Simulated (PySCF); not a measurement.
**Two runs on C$_{3}$H$_{12}$N$_{2}$Si$_{2}$**

System: C$_{3}$H$_{12}$N$_{2}$Si$_{2}$.
Method of run 1: GIAO PBE/pcSseg-1 NMR shielding, non-relativistic, gas phase (PySCF 2.14.0).

The geometry comes from this level: GFN2-xTB. Text and figures count atoms from 1; the logs count them from 0 in places.

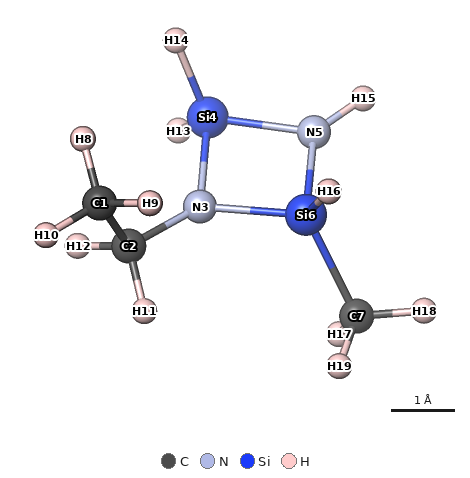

The structure (ball-and-stick view, seen at a tilt; atoms are numbered from 1 in the order of the input). Bond lengths as drawn: C–C 1.53 Å, C–H 1.08 to 1.10 Å, C–N 1.43 Å, C–Si 1.89 Å, H–N 1.00 Å, H–Si 1.46 to 1.47 Å and N–Si 1.74 to 1.75 Å.

## Input file, run 1
```
{"job": {"kind": "nmr", "xc": "PBE", "basis": "pcSseg-1", "pop": true, "scf": {"level_shift": 0.3}}, "charge": 0, "multiplicity": 1}
C     -2.165597    -0.794530    -1.104445
C     -1.221610     0.406805    -1.035554
N     -0.334622     0.350982     0.087689
Si    -0.596193     0.744658     1.764155
N      0.978696     0.039200     1.963050
Si     1.170790    -0.505192     0.318500
C      2.647065     0.187171    -0.636047
H     -2.774560    -0.834071    -0.204541
H     -1.586871    -1.712505    -1.170358
H     -2.816828    -0.721482    -1.972636
H     -0.628283     0.449730    -1.955898
H     -1.815714     1.325745    -0.973642
H     -0.668956     2.183136     2.005973
H     -1.663184     0.005980     2.439382
H      1.529402    -0.121331     2.784386
H      1.077312    -1.965599     0.184144
H      2.703352     1.267991    -0.556257
H      3.575444    -0.227237    -0.257312
H      2.580554    -0.070202    -1.688052
```

The first line tells a small driver script what to run in PySCF; the rest is the geometry in Å.

Command:
```bash
OMP_NUM_THREADS=1 python <driver script> task.json out
```

Hardware: 1 CPU thread, shared host.

## Output (run 1)
```
final grid: 143928 points
cycle   1  E = -809.3246762816  dE =  5.572e-01  |g| = 7.424e-01  |ddm| = 3.861e+00
cycle   2  E = -809.3432897161  dE = -1.861e-02  |g| = 7.655e-01  |ddm| = 1.118e+00
cycle   3  E = -809.4481726155  dE = -1.049e-01  |g| = 2.062e-01  |ddm| = 3.119e-01
cycle   4  E = -809.4574567401  dE = -9.284e-03  |g| = 5.412e-02  |ddm| = 1.317e-01
cycle   5  E = -809.4581751258  dE = -7.184e-04  |g| = 6.067e-03  |ddm| = 5.543e-02
cycle   6  E = -809.4581898409  dE = -1.472e-05  |g| = 3.792e-03  |ddm| = 1.592e-02
cycle   7  E = -809.4581936621  dE = -3.821e-06  |g| = 1.426e-03  |ddm| = 5.403e-03
cycle   8  E = -809.4581942614  dE = -5.993e-07  |g| = 3.756e-04  |ddm| = 2.022e-03
cycle   9  E = -809.4581943329  dE = -7.153e-08  |g| = 1.209e-04  |ddm| = 8.202e-04
cycle  10  E = -809.4581943448  dE = -1.189e-08  |g| = 5.324e-05  |ddm| = 3.480e-04
cycle  11  E = -809.4581943474  dE = -2.585e-09  |g| = 3.026e-05  |ddm| = 1.644e-04
cycle  12  E = -809.4581943481  dE = -6.983e-10  |g| = 1.375e-05  |ddm| = 7.850e-05
level shift removed, Fock matrix diagonalised once more
converged SCF energy = -809.4581943481

GIAO shielding tensors (ppm)
atom      isotropic    diamagn.    paramagn.     s11        s22        s33       span
  0 C      159.549     248.285     -88.736    141.890    155.556    181.201     39.311
  1 C      139.188     241.813    -102.626    115.558    138.247    163.758     48.199
  2 N      209.906     328.869    -118.963    169.113    209.057    251.546     82.433
  3 Si     359.149     883.413    -524.265    326.001    345.252    406.192     80.191
  4 N      247.065     322.870     -75.805    207.922    249.381    283.891     75.969
  5 Si     336.592     883.319    -546.728    278.436    358.601    372.737     94.301
  6 C      178.382     254.783     -76.401    166.882    175.236    193.027     26.145
  7 H       30.439      30.614      -0.175     27.004     29.383     34.929      7.926
  8 H       30.476      31.290      -0.814     27.006     29.850     34.570      7.564
  9 H       30.602      28.432       2.170     26.724     27.419     37.663     10.939
 10 H       28.653      31.470      -2.817     22.811     29.502     33.647     10.835
 11 H       28.633      30.223      -1.590     23.059     28.584     34.257     11.198
 12 H       25.691      30.691      -5.000     22.471     23.028     31.575      9.104
 13 H       25.390      30.741      -5.351     22.336     23.422     30.412      8.076
 14 H       31.882      32.255      -0.373     24.513     26.684     44.450     19.937
 15 H       25.274      31.208      -5.934     22.128     23.703     29.992      7.864
 16 H       31.298      31.929      -0.631     27.434     29.340     37.120      9.686
 17 H       31.392      29.089       2.303     27.816     28.580     37.780      9.964
 18 H       31.251      31.744      -0.494     27.311     29.295     37.146      9.835
```

For run 2 the input was changed thus:
```diff
-"xc": "PBE"
+"xc": "PBE0"
-"pop": true
-"scf": {"level_shift": 0.3}
```

How does run 2 compare with run 1?

The total energies belong to different methods, so their difference says nothing on which is more stable or more accurate. The HOMO goes from −5.00 to −6.35 eV. The LUMO goes from −0.89 to −0.02 eV. The dipole moment goes from 0.53 to 0.45 D. Of all shieldings, the largest change is that of Si6, by +17.1 ppm. The functional changes from PBE to PBE0. The SCF takes 13 iterations against 12.

## Output (run 2)
```
coarse grid: 16072 points
cycle   1  E = -809.4004332970  dE =  7.213e-01  |g| = 6.932e-01  |ddm| = 3.899e+00
cycle   2  E = -809.3028920012  dE =  9.754e-02  |g| = 9.524e-01  |ddm| = 1.544e+00
cycle   3  E = -809.5077707114  dE = -2.049e-01  |g| = 9.876e-02  |ddm| = 1.033e+00
cycle   4  E = -809.5096986593  dE = -1.928e-03  |g| = 3.440e-02  |ddm| = 1.089e-01
cycle   5  E = -809.5099759469  dE = -2.773e-04  |g| = 6.989e-03  |ddm| = 3.292e-02
cycle   6  E = -809.5099836937  dE = -7.747e-06  |g| = 3.406e-03  |ddm| = 8.378e-03
cycle   7  E = -809.5099861128  dE = -2.419e-06  |g| = 4.663e-04  |ddm| = 3.220e-03
final grid: 143928 points
cycle   8  E = -809.5459156219  dE = -2.813e-05  |g| = 8.934e-03  |ddm| = 2.216e-02
cycle   9  E = -809.5459044699  dE =  1.115e-05  |g| = 1.135e-02  |ddm| = 1.789e-02
cycle  10  E = -809.5459347028  dE = -3.023e-05  |g| = 1.083e-03  |ddm| = 1.044e-02
cycle  11  E = -809.5459349385  dE = -2.357e-07  |g| = 2.470e-04  |ddm| = 1.046e-03
cycle  12  E = -809.5459349510  dE = -1.249e-08  |g| = 4.829e-05  |ddm| = 2.252e-04
cycle  13  E = -809.5459349513  dE = -2.810e-10  |g| = 2.909e-05  |ddm| = 6.503e-05
converged SCF energy = -809.5459349513

GIAO shielding tensors (ppm)
atom      isotropic    diamagn.    paramagn.     s11        s22        s33       span
  0 C      163.996     248.463     -84.467    146.226    160.795    184.968     38.742
  1 C      145.869     240.859     -94.990    123.183    144.932    169.493     46.309
  2 N      220.314     331.043    -110.729    181.180    219.401    260.362     79.182
  3 Si     374.661     882.465    -507.804    347.026    362.030    414.928     67.902
  4 N      251.927     325.065     -73.138    213.359    254.917    287.505     74.146
  5 Si     353.690     882.261    -528.571    301.030    376.520    383.519     82.489
  6 C      182.904     255.826     -72.921    172.393    180.197    196.123     23.730
  7 H       30.491      30.553      -0.063     26.784     29.445     35.243      8.458
  8 H       30.519      31.135      -0.616     26.784     29.892     34.880      8.096
  9 H       30.738      28.540       2.199     26.652     27.408     38.155     11.503
 10 H       28.849      31.372      -2.523     22.884     29.541     34.121     11.237
 11 H       28.825      30.334      -1.510     23.140     28.593     34.741     11.600
 12 H       26.134      30.710      -4.576     22.940     23.379     32.081      9.141
 13 H       25.896      30.773      -4.876     22.767     23.880     31.041      8.275
 14 H       31.915      32.265      -0.350     24.215     26.401     45.130     20.915
 15 H       25.763      31.136      -5.373     22.562     24.124     30.602      8.040
 16 H       31.352      32.012      -0.660     27.210     29.353     37.493     10.282
 17 H       31.481      29.128       2.353     27.648     28.523     38.272     10.624
 18 H       31.371      31.844      -0.473     27.229     29.283     37.601     10.372
```

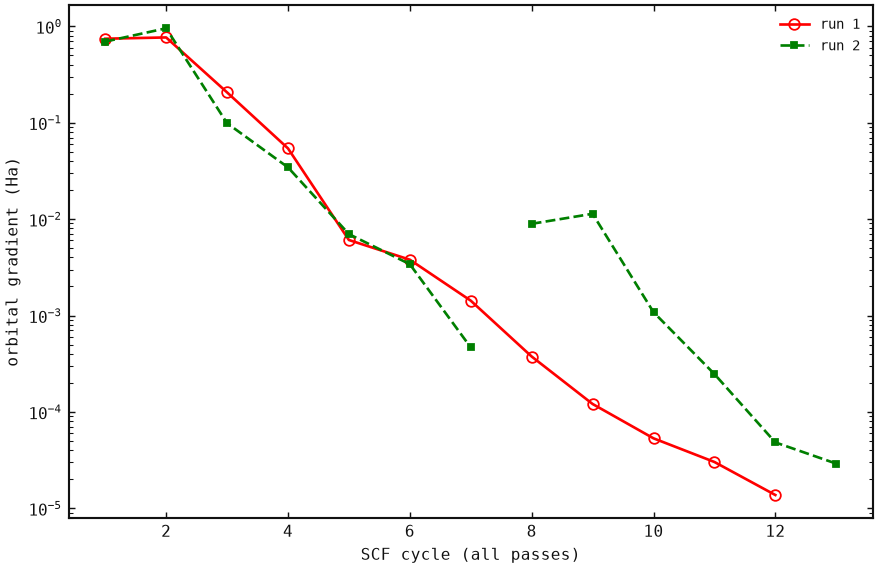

Convergence of the two runs: orbital gradient against the SCF cycle. A break in a curve parts two SCF passes (coarse and final grid). Run 1 takes 12 cycles in all, and run 2 takes 13.

## The two runs side by side

```csv
quantity,run 1,run 2
outcome,converged,converged
total energy (hartree),−809.458194,−809.545935
HOMO (eV),−5.00,−6.35
LUMO (eV),−0.89,−0.02
dipole moment (D),0.53,0.45
shielding of C1 (ppm),159.5,164.0
shielding of C2 (ppm),139.2,145.9
shielding of N3 (ppm),209.9,220.3
shielding of Si4 (ppm),359.1,374.7
shielding of N5 (ppm),247.1,251.9
shielding of Si6 (ppm),336.6,353.7
shielding of C7 (ppm),178.4,182.9
SCF iterations,12,13
basis functions,193,193
wall time (shared host),34 s,21 s
```

Hardware for the timed runs behind this: one thread of AMD EPYC 9R14. The machines were shared with other jobs.
